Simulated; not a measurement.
# Electrostatic potential of Zr₂CO₂ MXene bilayer

Zr₂CO₂ MXene bilayer between vacuum on both sides (LDA, 18 × 18 k-points in the plane). The curve is the electrostatic potential energy of an electron, averaged over planes parallel to the surface; zero is the valence edge.

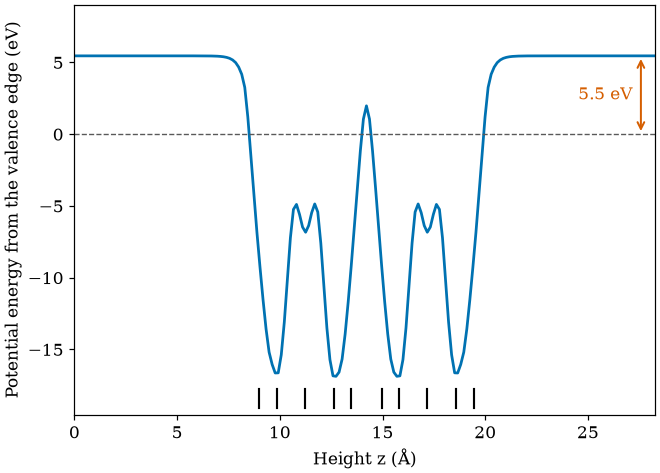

Away from the layers the potential is flat, and its height above the valence edge is the ionisation energy: 5.5 eV on both faces. The ticks at the foot mark the ten atomic layers, 10.4 Å from the first to the last. Near the atoms the curve depends on how their cores are smoothed; only its flat parts count here. LDA puts the valence edge too high as a rule, so measured ionisation energies tend to be larger. The sheet is a model: the run doesn't tell whether it can be made.

Values given without a source come from calculations.

The run (SCF, bands and DOS, LDA, Zr2CO2, 10 atoms, k-mesh 18×18×1, cutoff 420 eV) took 32 s on 4 threads of AMD EPYC 9R14 (Zen 4), shared host.
